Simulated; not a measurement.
**Geometry relaxation of GaNH$_{3}$Cl (part 1 of 2)**

- system: GaNH$_{3}$Cl
- method: RKS PBE/def2-SVPD

It belongs to a series of runs on one base structure; here: end point B relaxed. Figures and captions count atoms from 1; the log counts them from 0 in places.

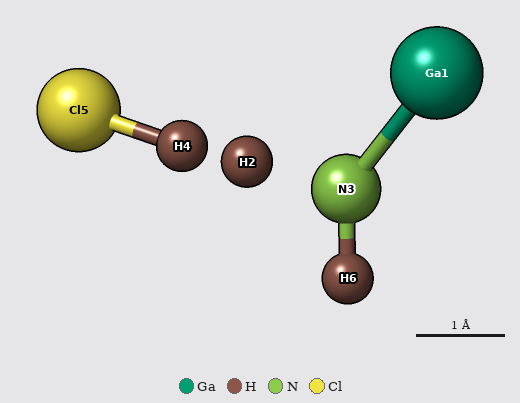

**Figure 1.** The input geometry (ball-and-stick view, seen at a tilt; atoms are numbered from 1 in the order of the input). Sticks mark near contacts. Bond lengths as drawn: Cl–H 1.40 Å, Ga–N 1.91 Å and H–N 1.03 Å.

## The input
```yaml
crystal:
  periodic: [false, false, false]
  atoms:
    - { symbol: Ga, position_ang: [-1.731834, -1.01195, 1.471378] }
    - { symbol: H, position_ang: [0.236202, 0.242175, -0.133348] }
    - { symbol: "N", position_ang: [-0.390364, -0.902974, 0.121704] }
    - { symbol: H, position_ang: [0.652489, 0.97735, -0.318033] }
    - { symbol: Cl, position_ang: [1.258152, 2.218374, -0.526074] }
    - { symbol: H, position_ang: [-0.024745, -1.522974, -0.615627] }
basis:
  gaussian: { orbitals: def2-SVPD }
hamiltonian:
  xc: pbe
relax:
  f_tol: 0.03
  max_steps: 50
```

Launch command:
```bash
dft run input.yaml --threads 2 --pin off --max-ram 3072MiB --backend cpu --events-out ev --progress --plain --runs-dir out
```

## Log
```
The last accepted step is kept in [file] (removed where the run ends without a failure and the disk answers)
Engine: dft, x86_64-unknown-linux-gnu
Functional definition: PBE
  parameter kappa = 0.804
  parameter beta = 0.06672455060314922
  exchange = pbe_x(kappa = kappa, mu = beta*pi^2/3)
  correlation = pbe_c(beta = beta)
1058 factors; their error is unknown
mean field evaluation 1: about -66402.4985 eV, gradient 6.7e1 eV
mean field evaluation 2: about -66316.7879 eV, gradient 1.5e2 eV
mean field evaluation 4: about -66411.1238 eV, gradient 1.9e1 eV
mean field evaluation 8: about -66411.9190 eV, gradient 1.8e-1 eV
mean field evaluation 16: about -66411.8789 eV, gradient 1.9e-3 eV
mean field -66411.87889580 eV, -2440.5915338324 hartree, gradient 5.8e-5 eV, S^2 0.000000; 0 other end points of the search recorded, 0 dependent functions left out
the calculation of the forces begins
reference -66411.87894257 eV, -2440.5915355510 hartree; 29, 29 occupied and 80, 80 virtual orbitals, 1058 factors
relax step   1: F+E_penalty+E_count = -66411.87889580 eV  Δ(F+E_penalty+E_count) = +0.000e0 eV  max|allowed force component| = 6.272e0 eV/Å  Δτ_max = 0.0000 Å  (30 SCF iters, accepted)
these checks for a lower state are left out or cut short: starts, cluster_reference, orbital_swaps, neighbouring_geometries, increment
1058 factors; their error is unknown
mean field -66412.96307678 eV, -2440.6313767485 hartree, gradient 2.1e-5 eV, S^2 0.000000; 0 other end points of the search recorded, 0 dependent functions left out
[... from here on the field's lines of each further geometry are left out, up to the last ...]
relax step   2: F+E_penalty+E_count = -66412.96307678 eV  Δ(F+E_penalty+E_count) = -1.084e0 eV  max|allowed force component| = 3.586e0 eV/Å  Δτ_max = 0.1504 Å  (35 SCF iters, accepted)
relax step   3: F+E_penalty+E_count = -66412.92170896 eV  Δ(F+E_penalty+E_count) = +4.137e-2 eV  max|allowed force component| = 8.162e0 eV/Å  Δτ_max = 0.1955 Å  (33 SCF iters, rejected (line search))
relax step   4: F+E_penalty+E_count = -66413.41558254 eV  Δ(F+E_penalty+E_count) = -4.525e-1 eV  max|allowed force component| = 1.544e0 eV/Å  Δτ_max = 0.0951 Å  (35 SCF iters, accepted)
relax step   5: F+E_penalty+E_count = -66413.54179218 eV  Δ(F+E_penalty+E_count) = -1.262e-1 eV  max|allowed force component| = 4.720e-1 eV/Å  Δτ_max = 0.0973 Å  (34 SCF iters, accepted)
relax step   6: F+E_penalty+E_count = -66413.60931626 eV  Δ(F+E_penalty+E_count) = -6.752e-2 eV  max|allowed force component| = 5.796e-1 eV/Å  Δτ_max = 0.1462 Å  (35 SCF iters, accepted)
relax step   7: F+E_penalty+E_count = -66413.64375514 eV  Δ(F+E_penalty+E_count) = -3.444e-2 eV  max|allowed force component| = 7.050e-1 eV/Å  Δτ_max = 0.1946 Å  (33 SCF iters, accepted)
relax step   8: F+E_penalty+E_count = -66413.68247528 eV  Δ(F+E_penalty+E_count) = -3.872e-2 eV  max|allowed force component| = 1.430e-1 eV/Å  Δτ_max = 0.2000 Å  (33 SCF iters, accepted)
relax step   9: F+E_penalty+E_count = -66413.71412541 eV  Δ(F+E_penalty+E_count) = -3.165e-2 eV  max|allowed force component| = 2.747e-1 eV/Å  Δτ_max = 0.2000 Å  (32 SCF iters, accepted)
relax step  10: F+E_penalty+E_count = -66413.72104354 eV  Δ(F+E_penalty+E_count) = -6.918e-3 eV  max|allowed force component| = 7.179e-1 eV/Å  Δτ_max = 0.1958 Å  (32 SCF iters, accepted)
relax step  11: F+E_penalty+E_count = -66413.78673752 eV  Δ(F+E_penalty+E_count) = -6.569e-2 eV  max|allowed force component| = 2.428e-1 eV/Å  Δτ_max = 0.2000 Å  (33 SCF iters, accepted)
relax step  12: F+E_penalty+E_count = -66413.83995237 eV  Δ(F+E_penalty+E_count) = -5.321e-2 eV  max|allowed force component| = 2.984e-1 eV/Å  Δτ_max = 0.1977 Å  (34 SCF iters, accepted)
relax step  13: F+E_penalty+E_count = -66413.91212891 eV  Δ(F+E_penalty+E_count) = -7.218e-2 eV  max|allowed force component| = 6.901e-1 eV/Å  Δτ_max = 0.1973 Å  (33 SCF iters, accepted)
relax step  14: F+E_penalty+E_count = -66414.00672837 eV  Δ(F+E_penalty+E_count) = -9.460e-2 eV  max|allowed force component| = 7.612e-1 eV/Å  Δτ_max = 0.1951 Å  (35 SCF iters, accepted)
relax step  15: F+E_penalty+E_count = -66414.09506590 eV  Δ(F+E_penalty+E_count) = -8.834e-2 eV  max|allowed force component| = 6.452e-1 eV/Å  Δτ_max = 0.1950 Å  (34 SCF iters, accepted)
relax step  16: F+E_penalty+E_count = -66414.13736685 eV  Δ(F+E_penalty+E_count) = -4.230e-2 eV  max|allowed force component| = 2.496e-1 eV/Å  Δτ_max = 0.1252 Å  (34 SCF iters, accepted)
relax step  17: F+E_penalty+E_count = -66414.16125059 eV  Δ(F+E_penalty+E_count) = -2.388e-2 eV  max|allowed force component| = 1.331e-1 eV/Å  Δτ_max = 0.1211 Å  (34 SCF iters, accepted)
relax step  18: F+E_penalty+E_count = -66414.18990935 eV  Δ(F+E_penalty+E_count) = -2.866e-2 eV  max|allowed force component| = 2.298e-1 eV/Å  Δτ_max = 0.1740 Å  (34 SCF iters, accepted)
relax step  19: F+E_penalty+E_count = -66414.21867295 eV  Δ(F+E_penalty+E_count) = -2.876e-2 eV  max|allowed force component| = 3.196e-1 eV/Å  Δτ_max = 0.1110 Å  (34 SCF iters, accepted)
relax step  20: F+E_penalty+E_count = -66414.24930742 eV  Δ(F+E_penalty+E_count) = -3.063e-2 eV  max|allowed force component| = 4.085e-1 eV/Å  Δτ_max = 0.0501 Å  (29 SCF iters, accepted)
relax step  21: F+E_penalty+E_count = -66414.38181986 eV  Δ(F+E_penalty+E_count) = -1.325e-1 eV  max|allowed force component| = 8.165e-1 eV/Å  Δτ_max = 0.1957 Å  (36 SCF iters, accepted)
relax step  22: F+E_penalty+E_count = -66414.66360223 eV  Δ(F+E_penalty+E_count) = -2.818e-1 eV  max|allowed force component| = 1.196e0 eV/Å  Δτ_max = 0.1925 Å  (35 SCF iters, accepted)
relax step  23: F+E_penalty+E_count = -66415.05463026 eV  Δ(F+E_penalty+E_count) = -3.910e-1 eV  max|allowed force component| = 8.255e-1 eV/Å  Δτ_max = 0.1951 Å  (35 SCF iters, accepted)
relax step  24: F+E_penalty+E_count = -66415.37547533 eV  Δ(F+E_penalty+E_count) = -3.208e-1 eV  max|allowed force component| = 4.878e-1 eV/Å  Δτ_max = 0.1949 Å  (34 SCF iters, accepted)
relax step  25: F+E_penalty+E_count = -66415.49389537 eV  Δ(F+E_penalty+E_count) = -1.184e-1 eV  max|allowed force component| = 3.352e-1 eV/Å  Δτ_max = 0.1997 Å  (35 SCF iters, accepted)
relax step  26: F+E_penalty+E_count = -66415.48968408 eV  Δ(F+E_penalty+E_count) = +4.211e-3 eV  max|allowed force component| = 6.618e-1 eV/Å  Δτ_max = 0.2000 Å  (29 SCF iters, rejected (line search))
relax step  27: F+E_penalty+E_count = -66415.52709916 eV  Δ(F+E_penalty+E_count) = -3.320e-2 eV  max|allowed force component| = 8.856e-2 eV/Å  Δτ_max = 0.0976 Å  (28 SCF iters, accepted)
relax step  28: F+E_penalty+E_count = -66415.53080978 eV  Δ(F+E_penalty+E_count) = -3.711e-3 eV  max|allowed force component| = 9.632e-2 eV/Å  Δτ_max = 0.0976 Å  (30 SCF iters, accepted)
the calculation of the forces begins
reference -66415.53302077 eV, -2440.7258204481 hartree; 29, 29 occupied and 80, 80 virtual orbitals, 1058 factors
relax step  29: F+E_penalty+E_count = -66415.53297928 eV  Δ(F+E_penalty+E_count) = -2.169e-3 eV  max|allowed force component| = 1.643e-2 eV/Å  Δτ_max = 0.0201 Å  (29 SCF iters, accepted)
1058 factors; their error is unknown
mean field evaluation 256: about -66415.5330 eV, gradient 6.8e-5 eV
```

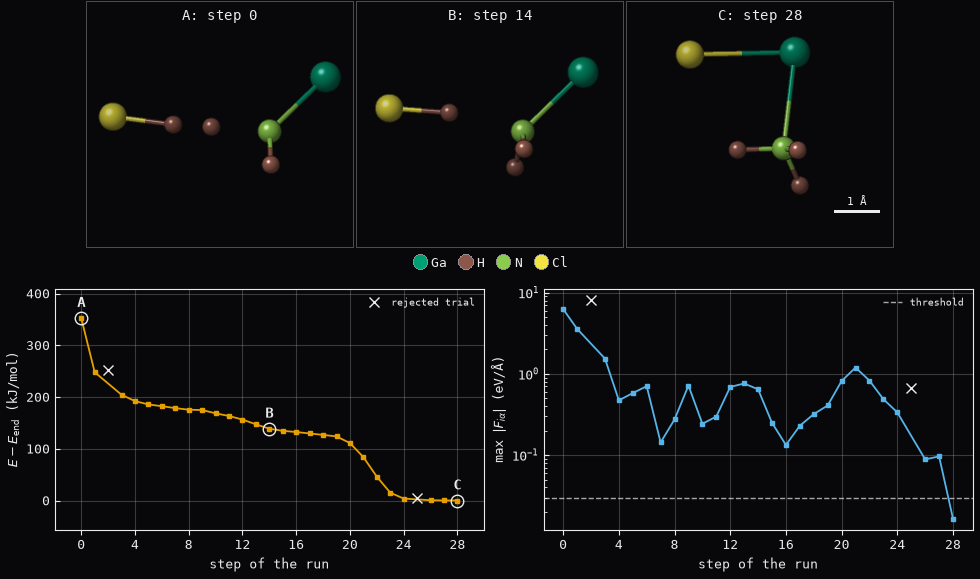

**Figure 2.** Frames of the relaxation (ball-and-stick view, seen at a tilt) above the curves, on which the letters mark them (the first geometry is step 0 here and step 1 in the log).

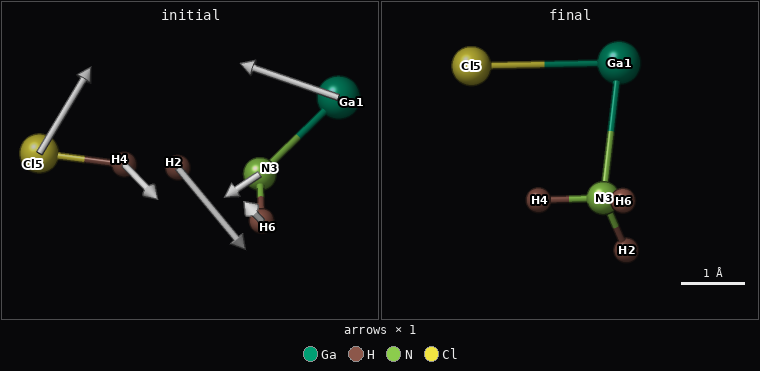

**Figure 3.** Before (left) and after (right) the relaxation, at one scale (ball-and-stick view, seen at a tilt). The white arrows give the displacements, at true length. After 28 geometry steps the energy has fallen by 352.6 kJ/mol. Largest force component: 6.3 eV/Å at the start, 0.016 eV/Å at the end. The line search rejected the trial steps at points 2, 25 (counted from 0) and went back. The largest move after the best rigid fit is that of H2, 1.71 Å. Largest moves by element: H 1.71 Å, Ga 1.70 Å, Cl 1.64 Å, N 0.70 Å. Among the contacts that change: Ga1–Cl5 4.834 → 2.346 Å, H4–Cl5 1.397 → 2.586 Å, N3–H4 2.195 → 1.030 Å, Ga1–N3 1.906 → 2.426 Å. New bonds form: Ga1–Cl5 (4.83 → 2.35 Å), H2–N3 (1.33 → 1.03 Å), N3–H4 (2.19 → 1.03 Å). Bonds break: H4–Cl5 (1.40 → 2.59 Å). Among the angles that change: Ga1–N3–H6 136.2° → 116.0°. (Atoms are counted from 1 in the order of the input.)

```
mean field -66415.53297928 eV, -2440.7258189233 hartree, gradient 1.6e-5 eV, S^2 0.000000; 1 other end points of the search recorded, 0 dependent functions left out
the calculation of the forces begins
reference -66415.53302077 eV, -2440.7258204481 hartree; 29, 29 occupied and 80, 80 virtual orbitals, 1058 factors
Total energy: -66415.53302077 eV, -2440.7258204481 hartree
Atom 0 at    -1.652849     0.683810     0.630427 Å, force    -0.011875     0.002830     0.005750 eV/Å
Atom 1 at     0.761496    -1.163942     0.749815 Å, force     0.000967     0.005016    -0.001115 eV/Å
Atom 2 at     0.259096    -0.671488     0.002545 Å, force     0.007558    -0.016429    -0.001537 eV/Å
Atom 3 at     0.852292     0.094231    -0.346992 Å, force    -0.004088    -0.005643     0.000678 eV/Å
Atom 4 at    -0.326143     2.395383    -0.272953 Å, force     0.003270     0.009333    -0.002731 eV/Å
Atom 5 at     0.106008    -1.337993    -0.762842 Å, force     0.004167     0.004893    -0.001045 eV/Å
Dipole moment:     0.240588    -0.993258     0.064029 e Å
```

## Trajectory as extended XYZ (Å, eV, eV/Å), 29 frames, from step=1 to step=29
```
6
Properties=species:S:1:pos:R:3:forces:R:3 step=1 energy=-66411.87890
Ga   -1.7318   -1.0119    1.4714   -0.0180  -0.0304   0.0155
H     0.2362    0.2422   -0.1333   -3.5155  -6.2723   1.5309
N    -0.3904   -0.9030    0.1217    1.8054   3.2525  -0.7878
H     0.6525    0.9774   -0.3180    1.7622   3.1262  -0.7865
Cl    1.2582    2.2184   -0.5261   -0.0072  -0.0462  -0.0052
H    -0.0247   -1.5230   -0.6156   -0.0268  -0.0299   0.0330
6
Properties=species:S:1:pos:R:3:forces:R:3 step=2 energy=-66412.96308
Ga   -1.7178   -1.0039    1.4670   -0.0584  -0.0555   0.0465
H     0.1570    0.1191   -0.0988   -2.1155  -3.5861   0.9670
N    -0.3851   -0.8731    0.1092    1.5213   2.3749  -0.7853
H     0.6688    1.0126   -0.3257    1.2755   2.3273  -0.5329
Cl    1.2824    2.2453   -0.5368   -0.4672  -0.9518   0.1588
H    -0.0053   -1.5000   -0.6150   -0.1557  -0.1088   0.1458
6
Properties=species:S:1:pos:R:3:forces:R:3 step=3 energy=-66412.92171 accepted=F
Ga   -1.6960   -0.9943    1.4518    0.0606  -0.0868  -0.0925
H     0.0549   -0.0410   -0.0523    3.9595   7.7652  -1.1987
N    -0.3558   -0.8141    0.0886   -4.1994  -8.1622   1.2914
H     0.7106    1.0826   -0.3459    0.4849   0.8269  -0.2217
Cl    1.2877    2.2499   -0.5381   -0.0980  -0.1992   0.0351
H    -0.0015   -1.4830   -0.6041   -0.2076  -0.1438   0.1864
6
Properties=species:S:1:pos:R:3:forces:R:3 step=4 energy=-66413.41558
Ga   -1.7155   -1.0138    1.4620    0.0234  -0.0697  -0.0455
H     0.1069    0.0552   -0.0652   -0.8947  -1.5440   0.3995
N    -0.3803   -0.8714    0.0985    0.4621   0.9560  -0.1566
H     0.7154    1.0928   -0.3466    0.4402   0.7148  -0.2203
Cl    1.2920    2.2585   -0.5423    0.0361   0.0652  -0.0120
H    -0.0187   -1.5213   -0.6065   -0.0671  -0.1222   0.0348
6
Properties=species:S:1:pos:R:3:forces:R:3 step=5 energy=-66413.54179
Ga   -1.7279   -1.0420    1.4652    0.0130  -0.0843  -0.0416
H     0.0670   -0.0030   -0.0393    0.0823   0.2262   0.0317
N    -0.3956   -0.8930    0.1024   -0.2943  -0.4720   0.0997
H     0.7707    1.1650   -0.3810    0.1407   0.1545  -0.1018
Cl    1.3250    2.3263   -0.5520    0.1267   0.2596  -0.0387
H    -0.0394   -1.5532   -0.5952   -0.0684  -0.0839   0.0506
```

Timing: the PBE/def2-SVPD relaxation behind this (6 atoms in its input) needed 33 s of wall time on 2 threads of Intel Xeon Platinum 8488C (Sapphire Rapids), with a peak memory of 0.17 GiB. The host was shared with other jobs. The program was a development build.
